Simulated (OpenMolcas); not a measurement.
## Single-point calculation, with input and output: SiH3S (part 1 of 2)

SiH3S, multiplicity 2, computed with MRCI/STO-3G (OpenMolcas 26.06).

The geometry comes from this level: GFN2-xTB.

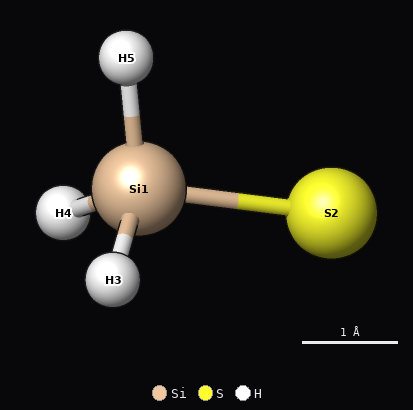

Fig. 1: The structure (ball-and-stick view, seen at a tilt; atoms are numbered from 1 in the order of the input).

Summary:

```json
{"quantity": "outcome", "value": "converged"}
{"quantity": "total energy", "value": "−680.582247 hartree"}
{"quantity": "basis functions", "value": "21"}
{"quantity": "hardware", "value": "1 thread of Arm Neoverse V2, 24 GiB of memory available, shared host"}
{"quantity": "wall time", "value": "1.7 s"}
{"quantity": "peak memory", "value": "0.37 GiB"}
```

Input file:
```
* H3SSi MRCI

&GATEWAY
 BasLib=$CurrDir
 Coord
 5
 angstrom
 Si      -0.167770       0.029220      -0.022990
 S        1.896460      -0.340120       0.280510
 H       -0.884570      -0.664450       1.038200
 H       -0.497250      -0.498140      -1.340140
 H       -0.346870       1.473500       0.044420
 Basis=STO-3G
 Group=NoSym

&SEWARD

&RASSCF
 FileOrb=$CurrDir/step2.RasOrb
 Spin=2
 Nactel=3 0 0
 Inactive=15
 Ras2=3
 OrbListing=Nothing
 OrbAppear=Compact

&MOTRA
 LumOrb
 Frozen=10

&GUGA
 Electrons=13
 Spin=2
 Inactive=5
 Active=3
 CIAll=1

&MRCI
 SDCI
```

Run as:
```bash
export MOLCAS_MEM=1860
pymolcas step5.input > step5.log
```

What the program printed:
```
--- Start Module: gateway ---

                                              &GATEWAY

                       available to each process: 1.9 GB of memory, 1 thread

 Basis Set     1 Label: SI.STO-3G
 Basis set is read from library:.
 basistype.tbl is not found

 Basis Set     2 Label: S.STO-3G
 Basis set is read from library:.
 basistype.tbl is not found

 Basis Set     3 Label: H.STO-3G
 Basis set is read from library:.
 basistype.tbl is not found

++    Symmetry information:
      ---------------------

                    Character Table for C1

                             E
                    a        1  x, y, xy, Rz, z, xz, Ry, yz, Rx, I
--

++    Basis set information:
      ----------------------

      Basis set label: SI.STO-3G.........

      Electronic valence basis set:
      ------------------
      Associated Effective Charge  14.000000 au
      Associated Actual Charge     14.000000 au
      Nuclear Model: Point charge

      Shell  nPrim  nBasis  Cartesian Spherical Contaminant
         s       9       3        X
         p       6       2        X

      Basis set label: S.STO-3G.........

      Electronic valence basis set:
      ------------------
      Associated Effective Charge  16.000000 au
      Associated Actual Charge     16.000000 au
      Nuclear Model: Point charge

      Shell  nPrim  nBasis  Cartesian Spherical Contaminant
         s       9       3        X
         p       6       2        X

      Basis set label: H.STO-3G.........

      Electronic valence basis set:
      ------------------
      Associated Effective Charge   1.000000 au
      Associated Actual Charge      1.000000 au
      Nuclear Model: Point charge

      Shell  nPrim  nBasis  Cartesian Spherical Contaminant
         s       3       1        X
--

++    Molecular structure info:
      -------------------------

                    ************************************************
                    **** Cartesian Coordinates / bohr, angstrom ****
                    ************************************************

     Center  Label                x              y              z                     x              y              z
        1      SI1             -0.317039       0.055218      -0.043445             -0.167770       0.029220      -0.022990
        2      S2               3.583790      -0.642734       0.530087              1.896460      -0.340120       0.280510
        3      H3              -1.671595      -1.255629       1.961914             -0.884570      -0.664450       1.038200
        4      H4              -0.939666      -0.941348      -2.532498             -0.497250      -0.498140      -1.340140
        5      H5              -0.655489       2.784511       0.083942             -0.346870       1.473500       0.044420

                    ***************************************
                    *    InterNuclear Distances / bohr    *
                    ***************************************

               1 SI1           2 S2            3 H3            4 H4            5 H5
    1 SI1      0.000000
    2 S2       4.004066        0.000000
    3 H3       2.752199        5.481317        0.000000
    4 H4       2.752488        5.470855        4.564452        0.000000
    5 H5       2.753147        5.469602        4.569681        4.561638        0.000000

                    *******************************************
                    *    InterNuclear Distances / angstrom    *
                    *******************************************

               1 SI1           2 S2            3 H3            4 H4            5 H5
    1 SI1      0.000000
    2 S2       2.118860        0.000000
    3 H3       1.456401        2.900588        0.000000
    4 H4       1.456554        2.895052        2.415404        0.000000
    5 H5       1.456903        2.894389        2.418171        2.413915        0.000000

                    **************************************
                    *    Valence Bond Angles / degree    *
                    **************************************
                          Atom centers                 Phi
                      3 H3       1 SI1      4 H4       112.03
                      3 H3       1 SI1      5 H5       112.21
                      4 H4       1 SI1      5 H5       111.90
--

            Nuclear Potential Energy             80.62736165 au

--- Stop Module: gateway /rc=_RC_ALL_IS_WELL_ ---

--- Start Module: seward ---

                                              &SEWARD

                       available to each process: 1.9 GB of memory, 1 thread

               SEWARD will generate:
                  Multipole Moment integrals up to order  2
                  Kinetic Energy integrals
                  Nuclear Attraction integrals (point charge)
                  One-Electron Hamiltonian integrals
                  Velocity integrals
                  Orbital angular momentum around (  1.6264  -0.2924   0.2420 )
                  Velocity quadrupole around (  1.6264  -0.2924   0.2420 )
                  Two-Electron Repulsion integrals

                   Integrals are discarded if absolute value <: 1.00E-14
                   Integral cutoff threshold is set to       <: 1.00E-16

            Nuclear Potential Energy             80.62736165 au

      Basis set specifications :
      Symmetry species         a
      Basis functions           21

--- Stop Module: seward /rc=_RC_ALL_IS_WELL_ ---

--- Start Module: rasscf ---

                                              &RASSCF

                       available to each process: 1.9 GB of memory, 1 thread

      Header of the ONEINT file:
      --------------------------

      OrdInt status: non-squared

      Cartesian coordinates in angstrom:
      -----------------------------------------------------
      No.  Label        X            Y            Z
      -----------------------------------------------------
       1   SI1       -0.16777000   0.02922000  -0.02299000
       2   S2         1.89646000  -0.34012000   0.28051000
       3   H3        -0.88457000  -0.66445000   1.03820000
       4   H4        -0.49725000  -0.49814000  -1.34014000
       5   H5        -0.34687000   1.47350000   0.04442000
      -----------------------------------------------------
      Nuclear repulsion energy =   80.62736165

++    Wave function specifications:
      -----------------------------

      Number of closed shell electrons          30
      Number of electrons in active shells       3
      Max number of holes in RAS1 space          0
      Max nr of electrons in RAS3 space          0
      Number of inactive orbitals               15
      Number of active orbitals                  3
      Number of secondary orbitals               3
      Spin quantum number                      0.5
      State symmetry                             1
--

++    Orbital specifications:
      -----------------------

      Symmetry species                           1
                                                 a
      Frozen orbitals                            0
      Inactive orbitals                         15
      Active orbitals                            3
      RAS1 orbitals                              0
      RAS2 orbitals                              3
      RAS3 orbitals                              0
      Secondary orbitals                         3
      Deleted orbitals                           0
      Number of basis functions                 21
--

++    CI expansion specifications:
      ----------------------------

      Number of CSFs                             8
      Number of determinants                     9
      Number of root(s) required                 1
      Root chosen for geometry opt.              1
      CI root used                               1

      highest root included in the CI            1
      max. size of the explicit Hamiltonian      8
--

++    Optimization specifications:
      ----------------------------

      RASSCF algorithm: Conventional
      Maximum number of macro iterations       200
      Maximum number of SX iterations          100
      Threshold for RASSCF energy            1.000E-08
      Threshold for max MO rotation          1.000E-01
      Threshold for max BLB element          1.000E-04
      Level shift parameter                  5.000E-01
      Make Quasi-Newton update
--

      The MO-coefficients are taken from the file:
      step2.RasOrb
      Title: RASSCF average (pseudo-natural) orbitals

      Total molecular charge    0.00

      ************************************************************************************************************************
      *                                            Wave function control section                                             *
      ************************************************************************************************************************

                                         RASSCF iterations: Energy and convergence statistics
                                         ----------------------------------------------------

          iter iter root      energy       change     param      element    value   shift minimum  type update hh:mm:ss
 Nr of preliminary CI iterations:   1
        1   1    3    1  -680.52571106    0.00E+00   1.51E-05   15  17 1  6.72E-06   0.31   0.00    SX    NO    0:00:00
        2   1    3    1  -680.52571106   -2.37E-10  -1.35E-05   15  17 1  6.74E-06   0.31   0.00    SX    NO    0:00:00
        3   1    3    1  -680.52571106   -1.92E-10  -1.35E-05   15  17 1  6.74E-06   0.31   0.00    SX    NO    0:00:00
        4   1    3    1  -680.52571106   -1.86E-10  -1.35E-05   15  17 1  6.74E-06   0.31   0.00    SX    NO    0:00:00
      Convergence after  4 iterations
        5   1    3    1  -680.52571106   -1.87E-10  -1.35E-05   15  17 1  6.74E-06   0.31   0.00    SX    NO    0:00:00

      ************************************************************************************************************************
                                                      Wave function printout:
                       occupation of active orbitals, and spin coupling of open shells (u,d: Spin up or down)
      ************************************************************************************************************************

      Note: transformation to natural orbitals
      has been made, which may change the order of the CSFs.

      printout of CI-coefficients larger than  0.05 for root  1
      energy=    -680.525711
      conf/sym  111     Coeff  Weight
             1  2u0   0.99290 0.98585
             8  0u2   0.10862 0.01180

      Natural orbitals and occupation numbers for root  1
      sym 1:   1.974053   1.000000   0.025947

      ************************************************************************************************************************
      *                                                    Final results                                                     *
      ************************************************************************************************************************

++    Final optimization conditions:
      ------------------------------

      Average CI energy                            -680.52571106
      RASSCF energy for state  1                   -680.52571106
      Super-CI energy                                -0.00000000
      RASSCF energy change                           -0.00000000
      Max change in MO coefficients              -1.286E-05
      Max non-diagonal density matrix element    -1.349E-05
      Maximum BLB matrix element                  6.742E-06
      (orbital pair  15,  17 in symmetry   1)
      Norm of electronic gradient            6.861E-06
--

      Final state energy(ies):
      ------------------------

::    RASSCF root number  1 Total energy:   -680.52571106
      Von Neumann Entropy (Root   1) =  0.59992

      Mulliken population analysis for root number:  1
      -----------------------------------------------

++    Molecular charges:
      ------------------

      Mulliken charges per centre
      ---------------------------

                SI1     S2      H3      H4      H5
      Total   13.4460 16.1046  1.1533  1.1497  1.1464

      N-E      0.5540 -0.1046 -0.1533 -0.1497 -0.1464

      Total electronic charge=   33.000000

      Total            charge=   -0.000000
--

      Expectation values of various properties for root number:  1
      -----------------------------------------------------------

++    Molecular properties:
      ---------------------

      Charge (e):
                      =   -0.0000
      Dipole Moment (debye):
      Origin of the operator (angstrom)=    0.8607   -0.1547    0.1281
                   X= -9.6849E-01               Y=  2.1720E-01               Z= -1.5914E-01           Total=  1.0052E+00
      Quadrupole Moment (debye*angstrom):
      Origin of the operator (angstrom)=    0.8607   -0.1547    0.1281
                  XX= -2.5634E+01              XY=  1.3844E-01              XZ=  8.9214E-02              YY= -2.3854E+01
                  YZ=  6.4368E-01              ZZ= -2.5202E+01
      In traceless form (debye*angstrom)
                  XX= -1.1058E+00              XY=  2.0766E-01              XZ=  1.3382E-01              YY=  1.5639E+00
                  YZ=  9.6552E-01              ZZ= -4.5809E-01
--

      Mulliken spin population analysis for root number:  1
      ---------------------------------------------------

++    Molecular charges:
      ------------------

      Mulliken spin population per centre
      ---------------------------

                SI1     S2      H3      H4      H5
      Total   -0.0440  1.0323 -0.0001  0.0042  0.0076

      Total electronic spin=    1.000000
--

      Average orbitals are written to the RASORB file
      Natural orbitals for root   1 are written to the RASORB.1 file
      Spin density orbitals for root   1 are written to the SPDORB.1 file

--- Stop Module: rasscf /rc=_RC_ALL_IS_WELL_ ---

--- Start Module: motra ---

                                               &MOTRA

                       available to each process: 1.9 GB of memory, 1 thread

      *** WARNING: Default frozen orbitals is overwritten by user input.
      *** Default values:   7

      Header of the integral files:

      Header of MO coefficients source file:
      * RASSCF average (pseudo-natural) orbitals

      Cartesian coordinates in angstrom:
      -----------------------------------------------------
      No.  Label        X            Y            Z
      -----------------------------------------------------
       1   SI1       -0.16777000   0.02922000  -0.02299000
       2   S2         1.89646000  -0.34012000   0.28051000
       3   H3        -0.88457000  -0.66445000   1.03820000
       4   H4        -0.49725000  -0.49814000  -1.34014000
       5   H5        -0.34687000   1.47350000   0.04442000
      -----------------------------------------------------
      Nuclear repulsion energy =   80.62736165

      Orbital specifications:
      -----------------------

      Symmetry species:              1
      Number of basis functions:    21
      Frozen orbitals:              10
      Deleted orbitals:              0
      Number of orbitals used:      11

       SYMMETRY  BASIS FUNCTIONS       ORBITALS      INTEGRALS   CPU(SEC)  I/O(SEC)
        1 1 1 1   21  21  21  21    11  11  11  11        2211       0.00      0.00

       TOTAL CPU TIME(SEC)    0.00TOTAL I/O TIME(SEC)    0.00

--- Stop Module: motra /rc=_RC_ALL_IS_WELL_ ---

--- Start Module: guga ---

                                               &GUGA

                       available to each process: 1.9 GB of memory, 1 thread

      ************************************************************************************************************************
      *                                                        Title:                                                        *
      *                                                 (No title was given)                                                 *
      ************************************************************************************************************************

      ALL SINGLE AND DOUBLE REPLACEMENTS

      NUMBER OF ELECTRONS IN CI        13
      TOTAL SPIN QUANTUM NUMBER      0.50
```
